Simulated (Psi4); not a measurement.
Run report: GeH₄, single-point calculation

System: GeH₄, multiplicity 3, SMILES [GeH4].
Method: M06-2X/def2-TZVP, UKS (Psi4 1.11).

The geometry is that of the parent species in another charge or spin state. The geometry comes from this level: PBE0-D4/def2-TZVP.

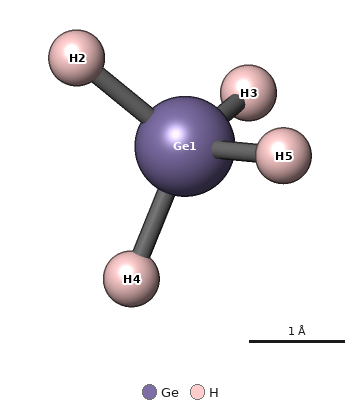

Figure 1. The structure (ball-and-stick view, seen at a tilt; atoms are numbered from 1 in the order of the input). Sticks mark near contacts. Bond lengths as drawn: Ge–H 1.53 Å.

The input (input.inp):
```
memory 1600 MB

molecule molecule1 {
  0 3
  Ge     0.000100     0.000100     0.000000
  H      1.148100    -0.756300     0.680600
  H     -1.238800    -0.030000     0.904200
  H     -0.329200    -0.669100    -1.340600
  H      0.419800     1.455400    -0.244100
  symmetry c1
  no_reorient
  no_com
}

set reference uks
set puream true
set e_convergence 1e-09
set d_convergence 1e-08
set scf_type pk
set dft_radial_points 99
set dft_spherical_points 590
set maxiter 100

result, w = energy("m06-2x/def2-TZVP", return_wfn=True)
oeprop(w, "MAYER_INDICES", "MULLIKEN_CHARGES", "WIBERG_LOWDIN_INDICES", title="M06-2X")
```

Run on 1 thread of Intel Xeon (Granite Rapids), 12 GiB of memory available, shared host.

Command:
```bash
psi4 -i input.inp -o input.out -n 1
```

The program's output:
```
Psi4 1.11 release

   => Loading Basis Set <=

    Name: DEF2-TZVP
    Role: ORBITAL
    Keyword: BASIS

         ---------------------------------------------------------
                                   SCF
                              UKS Reference
                        1 Threads,   1525 MiB Core
         ---------------------------------------------------------

  ==> Geometry <==

    Molecular point group: c1
    Full point group: C1

    Geometry (in Angstrom), charge = 0, multiplicity = 3:

       Center              X                  Y                   Z               Mass
    ------------   -----------------  -----------------  -----------------  -----------------
         GE           0.000100000000     0.000100000000     0.000000000000    73.921177761000
         H            1.148100000000    -0.756300000000     0.680600000000     1.007825032230
         H           -1.238800000000    -0.030000000000     0.904200000000     1.007825032230
         H           -0.329200000000    -0.669100000000    -1.340600000000     1.007825032230
         H            0.419800000000     1.455400000000    -0.244100000000     1.007825032230

  Running in c1 symmetry.

  Rotational constants: A =      2.66565  B =      2.66515  C =      2.66501 [cm^-1]
  Rotational constants: A =  79914.03167  B =  79899.32412  C =  79894.91661 [MHz]
  Nuclear repulsion =   45.420424199804401

  Charge       = 0
  Multiplicity = 3
  Electrons    = 36
  Nalpha       = 19
  Nbeta        = 17

  ==> Algorithm <==

  SCF Algorithm Type is PK.
  DIIS enabled.
  MOM disabled.
  Fractional occupation disabled.
  Guess Type is SAD.
  Energy threshold   = 1.00e-09
  Density threshold  = 1.00e-08
  Integral threshold = 1.00e-12

  ==> Primary Basis <==

  Basis Set: DEF2-TZVP
    Blend: DEF2-TZVP
    Number of shells: 32
    Number of basis functions: 72
    Number of Cartesian functions: 79
    Spherical Harmonics?: true
    Max angular momentum: 3

  ==> DFT Potential <==

   => LibXC <=

    Version 7.1.2

   => Composite Functional: M06-2X <=

    Deriv               =              1
    GGA                 =           TRUE
    Meta                =           TRUE

    Exchange Hybrid     =           TRUE
    MP2 Hybrid          =          FALSE

   => Exchange Functionals <=

    1.0000   XC_HYB_MGGA_X_M06_2X

   => Exact (HF) Exchange <=

    0.5400               HF

   => Correlation Functionals <=

    1.0000   XC_MGGA_C_M06_2X

   => LibXC Density Thresholds  <==

    XC_MGGA_C_M06_2X:  1.00E-12
    XC_HYB_MGGA_X_M06_2X:  1.00E-15

   => Molecular Quadrature <=

    Radial Scheme          =       TREUTLER
    Pruning Scheme         =           NONE
    Nuclear Scheme         =       TREUTLER

    Blocking Scheme        =         OCTREE
    BS radius alpha        =              1
    Pruning alpha          =              1
    Radial Points          =             99
    Spherical Points       =            590
    Total Points           =         278696
    Total Blocks           =           2051
    Max Points             =            256
    Max Functions          =             72
    Weights Tolerance      =       1.00E-15

  ==> Integral Setup <==

  Using in-core PK algorithm.
   Calculation information:
      Number of atoms:                   5
      Number of AO shells:              32
      Number of primitives:             62
      Number of atomic orbitals:        79
      Number of basis functions:        72

      Integral cutoff                 1.00e-12
      Number of threads:                 1

  Performing in-core PK
  Using 6909012 doubles for integral storage.
  We computed 139653 shell quartets total.
  Whereas there are 139656 unique shell quartets.

  ==> DiskJK: Disk-Based J/K Matrices <==

    J tasked:                  Yes
    K tasked:                  Yes
    wK tasked:                  No
    Memory [MiB]:              205
    Schwarz Cutoff:          1E-12

  Cached 50.0% of DFT collocation blocks in 0.651 [GiB].

  Minimum eigenvalue in the overlap matrix is 1.2746009637E-02.
  Reciprocal condition number of the overlap matrix is 2.6479774208E-03.
    Using symmetric orthogonalization.

  ==> Pre-Iterations <==

  SCF Guess: Superposition of Atomic Densities via on-the-fly atomic UHF (no occupation information).

   -------------------------
    Irrep   Nso     Nmo
   -------------------------
     A         72      72
   -------------------------
    Total      72      72
   -------------------------

  ==> Iterations <==

                        Total Energy        Delta E     RMS |[F,P]|

   @UKS iter SAD: -2075.84076664385611   -2.07584e+03   0.00000e+00
   @UKS iter   1: -2077.53869247650664   -1.69793e+00   4.14833e-02 ADIIS/DIIS
   @UKS iter   2: -2075.64192277539451    1.89677e+00   6.94781e-02 ADIIS/DIIS
   @UKS iter   3: -2079.01848589142219   -3.37656e+00   5.08071e-03 ADIIS/DIIS
   @UKS iter   4: -2079.04749098268212   -2.90051e-02   4.83290e-04 ADIIS/DIIS
   @UKS iter   5: -2079.05310834680176   -5.61736e-03   3.32230e-04 ADIIS/DIIS
   @UKS iter   6: -2079.05639797917047   -3.28963e-03   2.51821e-04 ADIIS/DIIS
   @UKS iter   7: -2079.06114367637610   -4.74570e-03   2.35119e-04 ADIIS/DIIS
   @UKS iter   8: -2079.06255636704418   -1.41269e-03   2.00766e-04 ADIIS/DIIS
   @UKS iter   9: -2079.06479994503570   -2.24358e-03   1.42189e-04 ADIIS/DIIS
   @UKS iter  10: -2079.06514597287878   -3.46028e-04   9.67754e-05 DIIS
   @UKS iter  11: -2079.06530095901417   -1.54986e-04   7.92034e-05 DIIS
   @UKS iter  12: -2079.06551268772728   -2.11729e-04   3.73543e-05 DIIS
   @UKS iter  13: -2079.06558991651764   -7.72288e-05   3.01028e-05 DIIS
   @UKS iter  14: -2079.06565535392701   -6.54374e-05   2.75201e-05 DIIS
   @UKS iter  15: -2079.06567588869621   -2.05348e-05   1.82594e-05 DIIS
   @UKS iter  16: -2079.06568062366705   -4.73497e-06   5.70913e-06 DIIS
   @UKS iter  17: -2079.06568148964834   -8.65981e-07   2.50220e-06 DIIS
   @UKS iter  18: -2079.06568205959229   -5.69944e-07   1.20487e-06 DIIS
   @UKS iter  19: -2079.06568217033191   -1.10740e-07   4.24519e-07 DIIS
   @UKS iter  20: -2079.06568217882068   -8.48877e-09   2.38814e-07 DIIS
   @UKS iter  21: -2079.06568217995118   -1.13050e-09   1.33781e-07 DIIS
   @UKS iter  22: -2079.06568218076245   -8.11269e-10   8.63231e-08 DIIS
   @UKS iter  23: -2079.06568218124494   -4.82487e-10   6.08428e-08 DIIS
   @UKS iter  24: -2079.06568218151961   -2.74667e-10   3.92452e-08 DIIS
   @UKS iter  25: -2079.06568218171378   -1.94177e-10   1.27993e-08 DIIS
   @UKS iter  26: -2079.06568218172652   -1.27329e-11   5.89009e-09 DIIS
  Energy and wave function converged.

  ==> Post-Iterations <==

   Electrons on quadrature grid:
      Nalpha   =   19.0000000160 ; deviation = 1.604e-08
      Nbeta    =   16.9999999820 ; deviation = -1.802e-08
      Ntotal   =   35.9999999980 ; deviation = -1.973e-09

   @Spin Contamination Metric:   4.104276530E-03
   @S^2 Expected:                2.000000000E+00
   @S^2 Observed:                2.004104277E+00
   @S   Expected:                1.000000000E+00
   @S   Observed:                1.000000000E+00

    Orbital Energies [Eh]
    ---------------------

    Alpha Occupied:

       1A   -401.037309     2A    -50.550949     3A    -45.076790
       4A    -45.072539     5A    -45.072539     6A     -6.520838
       7A     -4.690783     8A     -4.679041     9A     -4.679040
      10A     -1.428886    11A     -1.421112    12A     -1.421110
      13A     -1.413426    14A     -1.413423    15A     -0.696588
      16A     -0.508478    17A     -0.421987    18A     -0.421975
      19A     -0.102843

    Alpha Virtual:

      20A      0.053519    21A      0.053543    22A      0.063476
      23A      0.175720    24A      0.175726    25A      0.185821
      26A      0.227691    27A      0.227696    28A      0.266684
      29A      0.389830    30A      0.396231    31A      0.396261
      32A      0.478606    33A      0.510722    34A      0.527090
      35A      0.527107    36A      0.854237    37A      0.854240
      38A      0.891545    39A      0.891553    40A      0.917587
      41A      0.954673    42A      0.990650    43A      0.990682
      44A      1.121077    45A      1.121116    46A      1.139828
      47A      1.227018    48A      1.722279    49A      1.722356
      50A      1.749243    51A      1.784565    52A      1.784692
      53A      1.924523    54A      1.924617    55A      1.947051
      56A      2.135672    57A      2.193884    58A      2.280505
      59A      2.280651    60A      2.445941    61A      2.558796
      62A      2.589564    63A      2.589637    64A      2.670740
      65A      2.670753    66A      2.845355    67A      2.897419
      68A      2.897463    69A      4.343923    70A      4.368764
      71A      4.368833    72A      5.619357

    Beta Occupied:

       1A   -401.035026     2A    -50.548646     3A    -45.071839
       4A    -45.071498     5A    -45.071497     6A     -6.516441
       7A     -4.682888     8A     -4.677266     9A     -4.677264
      10A     -1.421020    11A     -1.418936    12A     -1.418933
      13A     -1.412314    14A     -1.412310    15A     -0.615215
      16A     -0.406911    17A     -0.406898

    Beta Virtual:

      18A     -0.239105    19A      0.002915    20A      0.057724
      21A      0.057920    22A      0.057935    23A      0.160210
      24A      0.169822    25A      0.169827    26A      0.207663
      27A      0.207679    28A      0.263212    29A      0.384942
      30A      0.384955    31A      0.386142    32A      0.467204
      33A      0.481859    34A      0.518061    35A      0.518086
      36A      0.867169    37A      0.867171    38A      0.913932
      39A      0.913943    40A      0.920185    41A      0.931513
      42A      0.998601    43A      0.998623    44A      1.138436
      45A      1.138485    46A      1.146353    47A      1.224720
      48A      1.593852    49A      1.593882    50A      1.704248
      51A      1.796103    52A      1.796259    53A      1.910685
      54A      1.910776    55A      1.953514    56A      2.085300
      57A      2.143398    58A      2.315413    59A      2.315471
      60A      2.395803    61A      2.512413    62A      2.577534
      63A      2.577609    64A      2.668081    65A      2.668111
      66A      2.836569    67A      2.897718    68A      2.897758
      69A      4.330519    70A      4.377590    71A      4.377656
      72A      5.631813

    Final Occupation by Irrep:
              A
    DOCC [    17 ]
    SOCC [     2 ]
    NA   [    19 ]
    NB   [    17 ]

  @UKS Final Energy: -2079.06568218172652

   => Energetics <=

    Nuclear Repulsion Energy =             45.4204241998044012
    One-Electron Energy =               -2986.6018431525708365
    Two-Electron Energy =                 900.0652575337113603
    DFT Exchange-Correlation Energy =     -37.9495207626717388
    Empirical Dispersion Energy =           0.0000000000000000
    VV10 Nonlocal Energy =                  0.0000000000000000
    Total Energy =                      -2079.0656821817269702

  UHF NO Occupations:
  HONO-2 :   17  A 1.9987314
  HONO-1 :   18  A 1.0000000
  HONO-0 :   19  A 1.0000000
  LUNO+0 :   20  A 0.0012686
  LUNO+1 :   21  A 0.0003706
  LUNO+2 :   22  A 0.0003697
  LUNO+3 :   23  A 0.0000183

Computation Completed

Properties will be evaluated at   0.000000,   0.000000,   0.000000 [a0]

Properties computed using the SCF density matrix

 Multipole Moments:

 ------------------------------------------------------------------------------------
     Multipole            Electronic (a.u.)      Nuclear  (a.u.)        Total (a.u.)
 ------------------------------------------------------------------------------------

 L = 1.  Multiply by 2.5417464519 to convert [e a0] to [Debye]
 Dipole X            :         -0.3226421            0.0058582           -0.3167840
 Dipole Y            :         -0.0140836            0.0060471           -0.0080365
 Dipole Z            :          0.2310138            0.0001890            0.2312028
 Magnitude           :                                                    0.3922645

 ------------------------------------------------------------------------------------

	total time  =         37 seconds =       0.62 minutes

Properties will be evaluated at   0.000000,   0.000000,   0.000000 [a0]

Properties computed using the M06-2X density matrix

  Mulliken Charges: (a.u.)
   Center  Symbol    Alpha    Beta     Spin     Total
       1    GE    16.54151 15.61086  0.93065 -0.15237
       2     H     0.48955  0.44878  0.04077  0.06166
       3     H     0.98972  0.04283  0.94688 -0.03255
       4     H     0.48954  0.44878  0.04076  0.06168
       5     H     0.48968  0.44875  0.04094  0.06157

   Total alpha = 19.00000, Total beta = 17.00000, Total charge = -0.00000

  Mayer Bond Indices:

  Total Bond Index:
  Irrep: 1 Size: 5 x 5

                 1                   2                   3                   4                   5

    1     0.00000000000000     0.95183392660846    -0.13242366726572     0.95182923890375     0.95180468851115
    2     0.95183392660846     0.00000000000000     0.01527061352176     0.01495137199159     0.01495774052078
    3    -0.13242366726572     0.01527061352176     0.00000000000000     0.01526765315568     0.01534785223101
    4     0.95182923890375     0.01495137199159     0.01526765315568     0.00000000000000     0.01495664171488
    5     0.95180468851115     0.01495774052078     0.01534785223101     0.01495664171488     0.00000000000000

  Alpha Contribution:
  Irrep: 1 Size: 5 x 5

                 1                   2                   3                   4                   5

    1     0.00000000000000     0.49426165453652    -0.19109984176815     0.49426411333497     0.49423775935129
    2     0.49426165453652     0.00000000000000     0.00740083535076     0.00344389249260     0.00344972462805
    3    -0.19109984176815     0.00740083535076     0.00000000000000     0.00739267399553     0.00747421419892
    4     0.49426411333497     0.00344389249260     0.00739267399553     0.00000000000000     0.00344834999302
    5     0.49423775935129     0.00344972462805     0.00747421419892     0.00344834999302     0.00000000000000

  Beta Contribution:
  Irrep: 1 Size: 5 x 5

                 1                   2                   3                   4                   5

    1     0.00000000000000     0.45757227207194     0.05867617450244     0.45756512556878     0.45756692915986
    2     0.45757227207194     0.00000000000000     0.00786977817099     0.01150747949899     0.01150801589273
    3     0.05867617450244     0.00786977817099     0.00000000000000     0.00787497916015     0.00787363803209
    4     0.45756512556878     0.01150747949899     0.00787497916015     0.00000000000000     0.01150829172185
    5     0.45756692915986     0.01150801589273     0.00787363803209     0.01150829172185     0.00000000000000

  Atomic Valences:

 #  #
 Irrep: 1
      1:    2.723044186757646
      2:    0.997013652642587
      3:   -0.086537548357262
      4:    0.997004905765901
      5:    0.997066922977815

  Wiberg Bond Indices using Orthogonal Lowdin Orbitals:

  Total Bond Index:
  Irrep: 1 Size: 5 x 5

                 1                   2                   3                   4                   5

    1     0.00000000000000     0.98850887259517     0.64673131650913     0.98849190922607     0.98850407534884
    2     0.98850887259517     0.00000000000000     0.04442997198000     0.01939416237622     0.01939364505683
    3     0.64673131650913     0.04442997198000     0.00000000000000     0.04443226959771     0.04444980581121
    4     0.98849190922607     0.01939416237622     0.04443226959771     0.00000000000000     0.01939336349100
    5     0.98850407534884     0.01939364505683     0.04444980581121     0.01939336349100     0.00000000000000

  Alpha Contribution:
  Irrep: 1 Size: 5 x 5

                 1                   2                   3                   4                   5

    1     0.00000000000000     0.51722120923719     0.54807063439126     0.51721362349771     0.51722798708537
    2     0.51722120923719     0.00000000000000     0.01583551126051     0.00965448299151     0.00965569846033
    3     0.54807063439126     0.01583551126051     0.00000000000000     0.01583209597178     0.01585628374483
    4     0.51721362349771     0.00965448299151     0.01583209597178     0.00000000000000     0.00965524093074
    5     0.51722798708537     0.00965569846033     0.01585628374483     0.00965524093074     0.00000000000000

  Beta Contribution:
  Irrep: 1 Size: 5 x 5

                 1                   2                   3                   4                   5

    1     0.00000000000000     0.47128766335798     0.09866068211787     0.47127828572835     0.47127608826347
    2     0.47128766335798     0.00000000000000     0.02859446071949     0.00973967938470     0.00973794659650
    3     0.09866068211787     0.02859446071949     0.00000000000000     0.02860017362592     0.02859352206638
    4     0.47127828572835     0.00973967938470     0.02860017362592     0.00000000000000     0.00973812256026
    5     0.47127608826347     0.00973794659650     0.02859352206638     0.00973812256026     0.00000000000000

  Atomic Valences:

 #  #
 Irrep: 1
      1:    3.612236173679204
      2:    1.071726652008221
      3:    0.780043363898046
      4:    1.071711704690989
      5:    1.071740889707880

    Psi4 run time: 0:00:36.80
```

Summary:

```csv
quantity,value
outcome,converged
total energy,−2079.065682 hartree
basis functions,72
⟨S²⟩,2.004
dipole moment,1.00 D
wall time,38 s
peak memory,0.98 GiB
```
